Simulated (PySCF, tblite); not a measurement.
# C₅H₁₀O₂SeSi: geometry, infrared bands and NMR shifts

What infrared bands and NMR shifts should C₅H₁₀O₂SeSi (`C=CO[C@H]([SiH2][SeH])C(C)=O`) show?

The runs use tblite 0.8.0 and PySCF 2.14.0, with density-fitted response routines of our own; the level of theory stands in each step. All values are computed, except where a source is named. Atoms count from 0, in the outputs and in this text.

**1. The starting structure**

19 atoms, charge 0, multiplicity 1; geometry from: force field or distance geometry start.

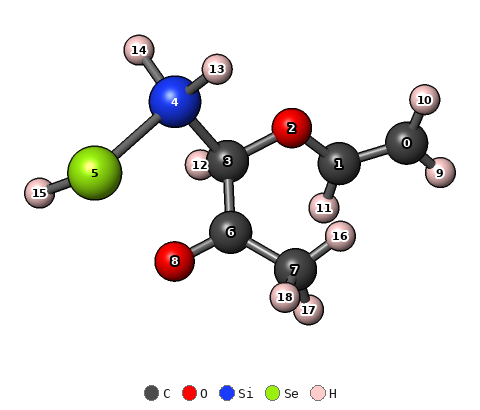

As it starts; carbon dark grey, oxygen red, silicon blue, selenium green, hydrogen pink, atoms numbered.

**2. Optimising the geometry with GFN2-xTB**

Job settings and geometry (Å):

```
{"job": {"kind": "relax", "xc": "GFN2-xTB", "basis": "xTB"}, "charge": 0, "multiplicity": 1}
C      3.135500    -0.427100    -0.306200
C      1.936400     0.196900    -0.440200
O      1.059500     0.259600     0.641600
C     -0.257600     0.664000     0.335800
Si    -1.200000     0.651900     1.978600
Se    -3.415400     0.416700     1.384500
C     -0.953400    -0.128000    -0.692900
C     -0.364500    -1.278800    -1.411900
O     -2.110000     0.210200    -0.953700
H      3.763700    -0.441500    -1.172800
H      3.426900    -0.888800     0.629200
H      1.693600     0.637600    -1.407000
H     -0.231700     1.712600    -0.025000
H     -0.820700    -0.466700     2.820400
H     -1.003800     1.946700     2.657600
H     -3.908800     1.738700     0.798200
H      0.487300    -1.735000    -0.908400
H     -0.072000    -1.018000    -2.451600
H     -1.174900    -2.041900    -1.483600
```

Command:

```sh
$ OMP_NUM_THREADS=1 python probes_run.py task.json out
```

One launch serves the whole session: the jobs run in the order shown.

What it wrote:

```text
step      E/eV     max force
  0    -783.69418    2.112
  1    -783.83817    1.960
  2    -783.93099    0.716
  3    -783.97333    0.597
  4    -784.00801    0.716
  5    -784.04359    0.756
  6    -784.09019    0.447
  7    -784.10926    0.236
  8    -784.11852    0.233
  9    -784.12709    0.274
 10    -784.13575    0.246
 11    -784.14511    0.293
 12    -784.15296    0.226
 13    -784.15974    0.195
 14    -784.16622    0.186
 15    -784.17163    0.166
 16    -784.17599    0.182
 17    -784.18022    0.174
 18    -784.18489    0.195
 19    -784.19082    0.209
 20    -784.19876    0.264
 21    -784.20895    0.330
 22    -784.22059    0.305
 23    -784.23185    0.213
 24    -784.24148    0.225
 25    -784.24995    0.287
 26    -784.25821    0.351
 27    -784.26456    0.339
 28    -784.26817    0.493
 29    -784.28144    0.200
 30    -784.29000    0.142
 31    -784.30507    0.261
 32    -784.31414    0.354
 33    -784.32441    0.322
 34    -784.33479    0.186
 35    -784.34112    0.210
 36    -784.34957    0.261
 37    -784.35724    0.273
 38    -784.36386    0.205
 39    -784.36770    0.136
 40    -784.37046    0.134
 41    -784.37216    0.111
 42    -784.37413    0.110
 43    -784.37552    0.108
 44    -784.37724    0.127
 45    -784.37874    0.109
 46    -784.37977    0.057
 47    -784.38036    0.048
 48    -784.38082    0.046
 49    -784.38129    0.056
 50    -784.38181    0.057
 51    -784.38236    0.050
 52    -784.38294    0.046
 53    -784.38360    0.060
 54    -784.38432    0.067
 55    -784.38504    0.060
 56    -784.38575    0.055
 57    -784.38640    0.066
 58    -784.38696    0.071
 59    -784.38750    0.072
 60    -784.38813    0.067
 61    -784.38892    0.065
 62    -784.38993    0.073
 63    -784.39118    0.090
 64    -784.39265    0.093
 65    -784.39425    0.078
 66    -784.39570    0.072
 67    -784.39673    0.060
 68    -784.39734    0.053
 69    -784.39788    0.067
 70    -784.39856    0.097
 71    -784.39947    0.073
 72    -784.40087    0.079
 73    -784.40182    0.073
 74    -784.40277    0.068
 75    -784.40383    0.062
 76    -784.40486    0.059
 77    -784.40565    0.102
 78    -784.40627    0.058
 79    -784.40681    0.045
 80    -784.40735    0.048
 81    -784.40783    0.053
 82    -784.40857    0.058
 83    -784.40917    0.067
 84    -784.40974    0.058
 85    -784.41019    0.046
 86    -784.41056    0.050
 87    -784.41087    0.056
 88    -784.41113    0.045
 89    -784.41132    0.028
 90    -784.41146    0.030
 91    -784.41156    0.026
 92    -784.41164    0.022
 93    -784.41171    0.015
 94    -784.41176    0.013
 95    -784.41179    0.013
 96    -784.41182    0.010
 97    -784.41185    0.010
 98    -784.41187    0.011
 99    -784.41189    0.009
```

Hardware: 1 thread of Arm Neoverse V1, shared host.

Step by step: (not every step is listed)

```tsv
step	energy from step 0 (eV)	largest force (eV/Å)
0	0.0000	2.1122
1	-0.1440	1.9601
2	-0.2368	0.7162
3	-0.2792	0.5968
4	-0.3138	0.7156
5	-0.3494	0.7562
6	-0.3960	0.4472
7	-0.4151	0.2363
8	-0.4243	0.2328
16	-0.4818	0.1819
24	-0.5473	0.2247
32	-0.6200	0.3536
40	-0.6763	0.1342
48	-0.6866	0.0464
56	-0.6916	0.0552
64	-0.6985	0.0930
72	-0.7067	0.0787
80	-0.7132	0.0477
88	-0.7169	0.0455
94	-0.7176	0.0134
95	-0.7176	0.0126
96	-0.7176	0.0104
97	-0.7177	0.0103
98	-0.7177	0.0110
99	-0.7177	0.0088
```

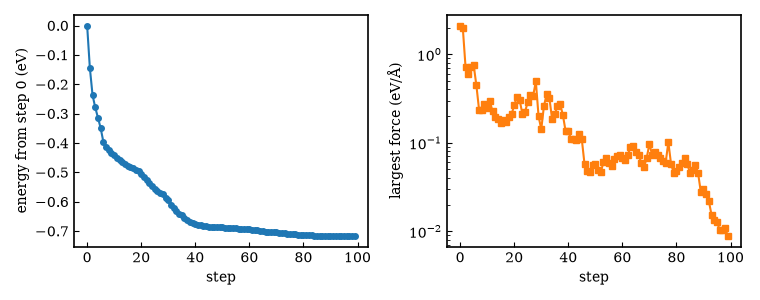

Energy and force, step by step.

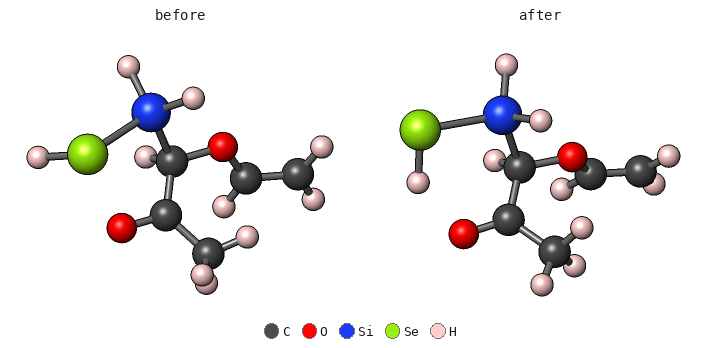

Before and after, at one scale.

Distances of close pairs at the start and the end, largest changes first:

```tsv
bond	before (Å)	after (Å)	change (Å)
Se5–H15	1.528	1.437	-0.092
Si4–Se5	2.306	2.255	-0.051
C3–Si4	1.894	1.937	+0.043
C0–C1	1.358	1.322	-0.037
C1–O2	1.394	1.363	-0.031
C7–H18	1.115	1.087	-0.029
C7–H17	1.111	1.090	-0.021
C6–C7	1.479	1.500	+0.020
```

The final coordinates are the input of the step that follows.

**3. Harmonic vibrations with GFN2-xTB**

Job settings and geometry (Å):

```
{"job": {"kind": "ir", "xc": "GFN2-xTB", "basis": "xTB"}, "charge": 0, "multiplicity": 1}
C      3.165593    -0.159286    -0.347674
C      1.969649     0.399625    -0.409773
O      0.971883     0.078174     0.460887
C     -0.296715     0.628830     0.200630
Si    -1.159982     0.572780     1.933287
Se    -3.283253     1.283144     1.666350
C     -1.126576    -0.116893    -0.782929
C     -0.626247    -1.468526    -1.197342
O     -2.188248     0.344423    -1.163690
H      3.942533     0.131789    -1.027289
H      3.393421    -0.907646     0.388833
H      1.721142     1.158663    -1.145616
H     -0.231145     1.680215    -0.104767
H     -1.074090    -0.811320     2.394301
H     -0.413261     1.487914     2.787938
H     -3.308515     1.086601     0.243559
H     -0.291476    -2.023357    -0.323656
H      0.232217    -1.344112    -1.857569
H     -1.406733    -2.011767    -1.722941
```

What it wrote:

```text
mode    cm-1     km/mol
  1      36.1      0.55
  2      48.7      1.38
  3      71.0      4.56
  4      80.4      2.09
  5     111.4      1.42
  6     122.3      1.40
  7     141.0      5.10
  8     166.5      9.40
  9     256.6      8.76
 10     305.3      9.92
 11     332.7     31.98
 12     393.4     15.35
 13     416.1     24.47
 14     445.1     44.67
 15     481.7     10.37
 16     516.5      8.72
 17     552.6     12.55
 18     570.5     39.76
 19     606.8     43.56
 20     662.9      2.80
 21     709.6    431.24
 22     755.3     58.44
 23     767.1    217.38
 24     824.9     23.89
 25     863.8     18.36
 26     926.2     53.07
 27     957.6     50.91
 28     993.0     17.57
 29    1000.4     25.98
 30    1067.3    103.32
 31    1111.8     23.56
 32    1162.3    254.78
 33    1220.4    150.97
 34    1275.4     54.98
 35    1310.5      5.06
 36    1366.8     35.23
 37    1375.3     33.52
 38    1440.5     15.66
 39    1447.6     14.88
 40    1692.1    299.09
 41    1701.8    143.96
 42    2057.4     16.18
 43    2275.1    236.15
 44    2306.1    198.59
 45    2883.7     47.59
 46    3006.8      3.80
 47    3008.8     41.15
 48    3033.7      3.52
 49    3057.2      8.53
 50    3136.9      4.19
 51    3175.9     24.46
```

Which atoms move in the most intense modes:

```tsv
cm⁻¹	km/mol	atoms
710	431.2	H15 36 %, H13 27 %, H14 25 %
767	217.4	H13 49 %, H14 47 %
1162	254.8	C1 37 %, O2 31 %
1220	151.0	C6 53 %, H12 16 %
1692	299.1	C6 61 %, O8 35 %
1702	144.0	C1 51 %, C0 40 %
2275	236.2	H13 96 %
2306	198.6	H14 96 %
```

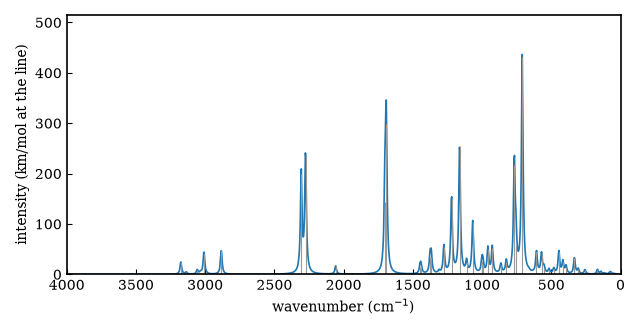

The infrared spectrum from these modes, unscaled. Lines are broadened to a width of 14 cm⁻¹ (Lorentzian).

**4. Shielding tensors: PBE0/pcSseg-1**

Settings changed since step 3:

```diff
@@ -1,2 +1,2 @@
-{"job": {"kind": "ir", "xc": "GFN2-xTB", "basis": "xTB"}, "charge": 0, "multiplicity": 1}
+{"job": {"kind": "nmr", "xc": "PBE0", "basis": "pcSseg-1"}, "charge": 0, "multiplicity": 1}
 C      3.165593    -0.159286    -0.347674
```

With the program's defaults for keys left out, this is: GIAO PBE0/pcSseg-1 NMR shielding, non-relativistic, gas phase.

What it wrote:

```text
coarse grid: 74728 points
cycle   1  E = -3036.7479658847  dE =  2.852e-01  |g| = 1.110e+00  |ddm| = 4.080e+00
cycle   2  E = -3036.3137137406  dE =  4.343e-01  |g| = 1.779e+00  |ddm| = 2.447e+00
cycle   3  E = -3036.8909722608  dE = -5.773e-01  |g| = 4.024e-01  |ddm| = 2.045e+00
cycle   4  E = -3036.9191014691  dE = -2.813e-02  |g| = 1.217e-01  |ddm| = 3.893e-01
cycle   5  E = -3036.9214737160  dE = -2.372e-03  |g| = 4.290e-02  |ddm| = 1.208e-01
cycle   6  E = -3036.9217648687  dE = -2.912e-04  |g| = 1.023e-02  |ddm| = 3.542e-02
cycle   7  E = -3036.9217863203  dE = -2.145e-05  |g| = 3.647e-03  |ddm| = 1.000e-02
cycle   8  E = -3036.9217891567  dE = -2.836e-06  |g| = 1.096e-03  |ddm| = 3.492e-03
final grid: 157176 points
cycle   9  E = -3036.9218005257  dE =  5.036e-07  |g| = 1.941e-03  |ddm| = 4.160e-03
cycle  10  E = -3036.9217981044  dE =  2.421e-06  |g| = 3.824e-03  |ddm| = 4.956e-03
cycle  11  E = -3036.9218014121  dE = -3.308e-06  |g| = 3.370e-04  |ddm| = 3.320e-03
cycle  12  E = -3036.9218014346  dE = -2.255e-08  |g| = 5.490e-05  |ddm| = 2.884e-04
cycle  13  E = -3036.9218014353  dE = -6.448e-10  |g| = 1.212e-05  |ddm| = 5.328e-05
converged SCF energy = -3036.9218014353

GIAO shielding tensors (ppm)
atom      isotropic    diamagn.    paramagn.     s11        s22        s33       span
  0 C       89.082     254.880    -165.797    -13.765    115.531    165.482    179.247
  1 C       25.291     256.019    -230.728    -75.119     68.477     82.515    157.634
  2 O      212.218     401.352    -189.134    117.750    243.470    275.435    157.685
  3 C      102.872     255.512    -152.640     85.880     94.579    128.158     42.278
  4 Si     375.936     879.356    -503.420    344.088    358.116    425.604     81.516
  5 Se    2349.379    3002.346    -652.967   2098.478   2281.815   2667.843    569.365
  6 C      -32.303     254.539    -286.843    -98.846    -89.328     91.263    190.109
  7 C      156.192     253.355     -97.163    133.367    148.548    186.662     53.295
  8 O     -309.317     400.376    -709.693   -904.944   -349.524    326.517   1231.461
  9 H       27.161      28.662      -1.501     24.745     26.113     30.624      5.879
 10 H       26.777      31.636      -4.858     23.780     25.165     31.388      7.608
 11 H       25.588      32.318      -6.730     23.079     24.352     29.331      6.252
 12 H       27.580      33.549      -5.969     23.759     28.680     30.302      6.543
 13 H       26.888      29.208      -2.320     22.441     25.641     32.582     10.141
 14 H       26.832      28.547      -1.715     22.501     25.423     32.572     10.072
 15 H       28.680      31.461      -2.781     14.598     23.576     47.867     33.269
 16 H       28.825      32.519      -3.694     25.657     29.647     31.173      5.516
 17 H       29.360      31.285      -1.925     25.025     29.884     33.171      8.146
 18 H       29.677      29.773      -0.096     25.944     27.835     35.253      9.309
```

Wall time 67 s (1 thread of Arm Neoverse V1, shared host); peak memory 1 GiB.

Shifts follow as δ = σ(reference) − σ, with reference shieldings (ppm) from runs at the same level and on the same kind of geometry: ¹H TMS 31.72, ¹³C TMS 186.9, ²⁹Si TMS 349.2, ¹⁷O H2O 336.1, ⁷⁷Se Me2Se 1758. The references are single molecules in the gas phase, so shifts against H2O, NH3, PH3, H3PO4 or CFCl3 are not on the usual liquid scales and can be off by tens of ppm. Atoms listed in one row are averaged.

```tsv
atoms	environment	σ (ppm)	δ (ppm)
C6	ketone carbonyl carbon	-32.3	219.2
C1	alkene carbon bearing oxygen	25.3	161.6
C0	β carbon of an enol-ether or enamine type C=C	89.1	97.8
C3	sp3 CH bonded to O and Si, α to a carbonyl	102.9	84.1
C7	methyl carbon α to a carbonyl	156.2	30.7
H11	hydrogen on an alkene carbon bearing oxygen	25.59	6.13
H10	hydrogen on a β carbon of an enol-ether or enamine type C=C	26.78	4.94
H14	hydrogen on a silicon bonded to C, Se	26.83	4.89
H13	hydrogen on a silicon bonded to C, Se	26.89	4.83
H9	hydrogen on a β carbon of an enol-ether or enamine type C=C	27.16	4.56
H12	hydrogen on an sp3 CH bonded to O and Si, α to a carbonyl	27.58	4.14
H15	hydrogen on a selenium bonded to Si	28.68	3.04
H16, H17, H18	hydrogen on a methyl carbon α to a carbonyl	29.29	2.43
O8	ketone oxygen	-309.3	645.4
O2	ether oxygen	212.2	123.9
Si4	silicon bonded to C, Se, 2 H	375.9	-26.8
Se5	selenium bonded to Si, H	2349	-591
```

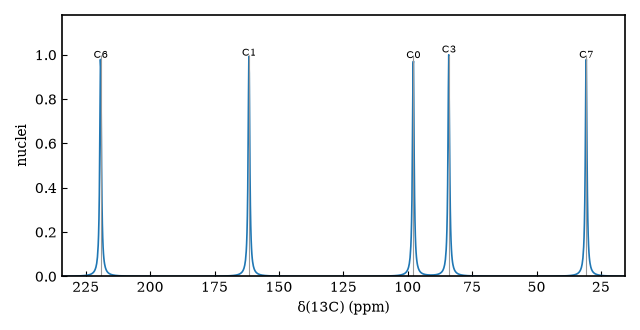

¹³C lines at the computed shifts, without couplings. Lines are broadened to a width of 0.75 ppm (Lorentzian).

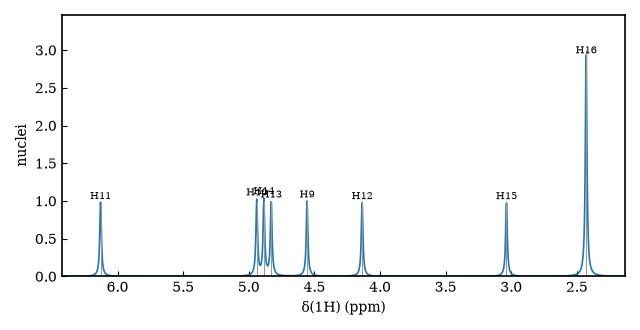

¹H lines at the computed shifts, without couplings. Lines are broadened to a width of 0.01 ppm (Lorentzian).

The run also stored atomic charges by several schemes (e):

```tsv
atoms	Mulliken	IAO	Hirshfeld	ESP fit
C0	-0.20	-0.38	-0.14	-0.65
C1	0.06	0.05	0.03	0.13
O2	-0.47	-0.34	-0.09	-0.01
C3	-0.23	-0.22	-0.05	-0.90
Si4	0.71	0.66	0.30	0.33
Se5	-0.46	-0.26	-0.12	-0.30
C6	0.16	0.38	0.16	0.79
C7	-0.24	-0.47	-0.13	-0.56
O8	-0.40	-0.44	-0.21	-0.51
```

ESP fit charges:

C0 -0.65; C1 0.13; O2 -0.01; C3 -0.90; Si4 0.33; Se5 -0.30; C6 0.79; C7 -0.56; O8 -0.51; H9 0.23; H10 0.24; H11 0.15; H12 0.32; H13 -0.02; H14 0.02; H15 0.23; H16 0.19; H17 0.17; H18 0.15

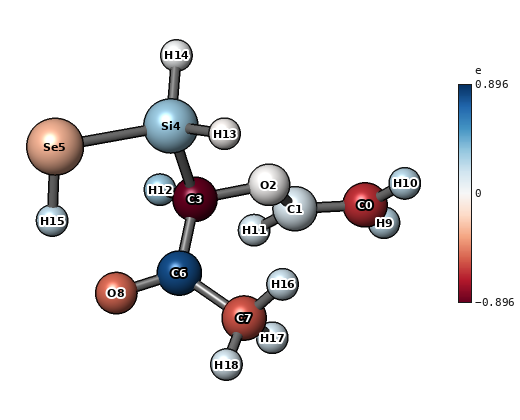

ESP fit charges, as colours on the atoms.

Mayer bond orders: C0–C1 1.96, C1–O2 0.96, O2–C3 0.87, C3–Si4 0.79, Si4–Se5 1.02, C3–C6 0.97, C6–C7 1.02, C6–O8 1.90.

The fields below are evaluated on a grid from the run's orbitals.

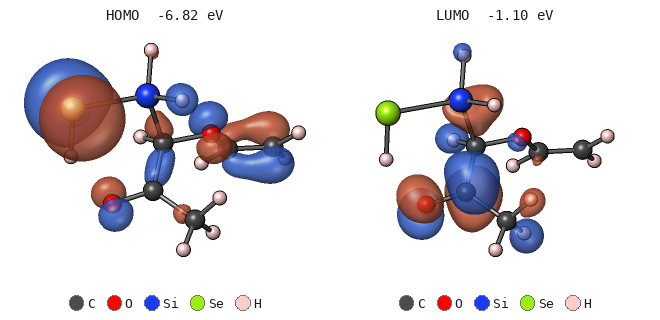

PBE0/pcSseg-1 orbitals near the gap, drawn at the value that encloses 70 % of each; the two colours are the two signs.

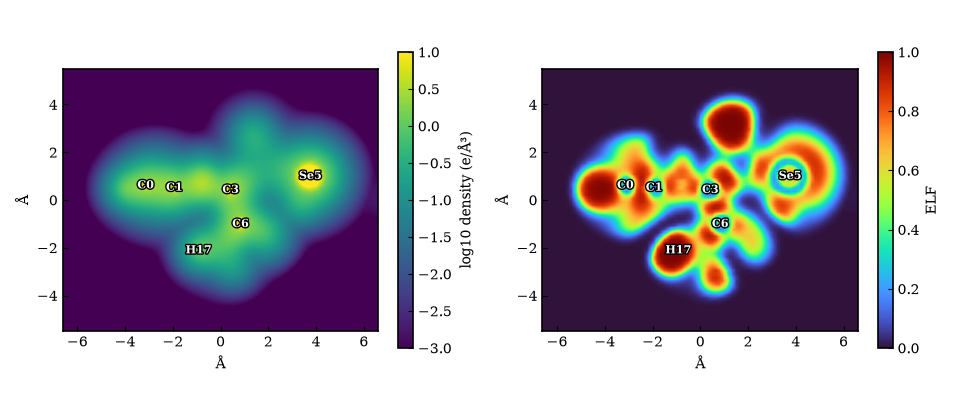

Density (left) and ELF (right) in a plane through or near 6 of the atoms.

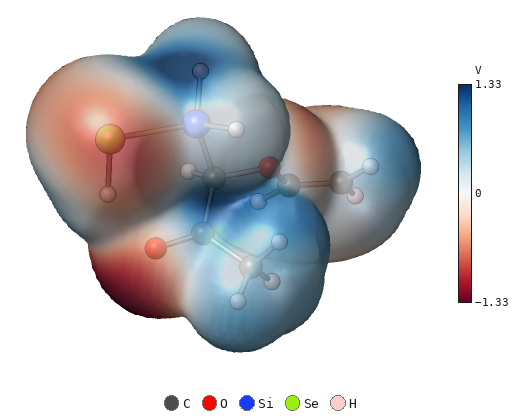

Electrostatic potential on the surface of density 0.002 e/bohr³; red is low, blue high. It runs from -1.28 V near O8 to 1.33 V near H11.

**5. Outcome**

| quantity | value |
| --- | --- |
| strongest single infrared mode (GFN2-xTB) | 710 cm⁻¹, 431 km/mol |
| zero-point energy (GFN2-xTB) | 83.2 kcal/mol |
| ¹³C shifts against TMS (PBE0/pcSseg-1) | 219.2, 161.6, 97.8, 84.1, 30.7 ppm |
| ¹H shifts against TMS (PBE0/pcSseg-1, means over atoms taken as alike) | 6.13, 4.94, 4.89, 4.83, 4.56, 4.14, 3.04, 2.43 ppm |
| ¹⁷O shifts against H2O (PBE0/pcSseg-1) | 645.4, 123.9 ppm |
| ²⁹Si shifts against TMS (PBE0/pcSseg-1) | -26.8 ppm |
| ⁷⁷Se shifts against Me2Se (PBE0/pcSseg-1) | -591 ppm |
| surface potential, least and greatest | -1.28 V and 1.33 V |

In words: Over 99 steps the energy fell by 0.718 eV; of the close pairs, Se5–H15 changed most, 1.528 to 1.437 Å. All 51 modes are real, so the xTB geometry is a minimum. The strongest single mode, at 710 cm⁻¹, has its largest shares on H15, H13 and H14 (the list is cut at 3 atoms). Unscaled tight-binding wavenumbers are off by several per cent, some by more. Its intensities can rank the bands wrongly. C6 (ketone carbonyl carbon) lies farthest downfield among carbon, at 219.2 ppm; low-lying n→π* states of the double bond to the heteroatom give a large paramagnetic term (-287 ppm). H11 (hydrogen on an alkene carbon bearing oxygen) lies farthest downfield among hydrogen, at 6.13 ppm; olefinic region. At PBE0/pcSseg-1: Shielding is most anisotropic at O8 (span 1231 ppm, paramagnetic term -710 ppm). By nearest atom (PBE0/pcSseg-1), the HOMO sits on Se5 58 %; H15 7 % and the LUMO on C6 40 %; O8 24 %. Spin-orbit coupling is left out, which matters for shieldings and couplings at and beside the heavy atoms.
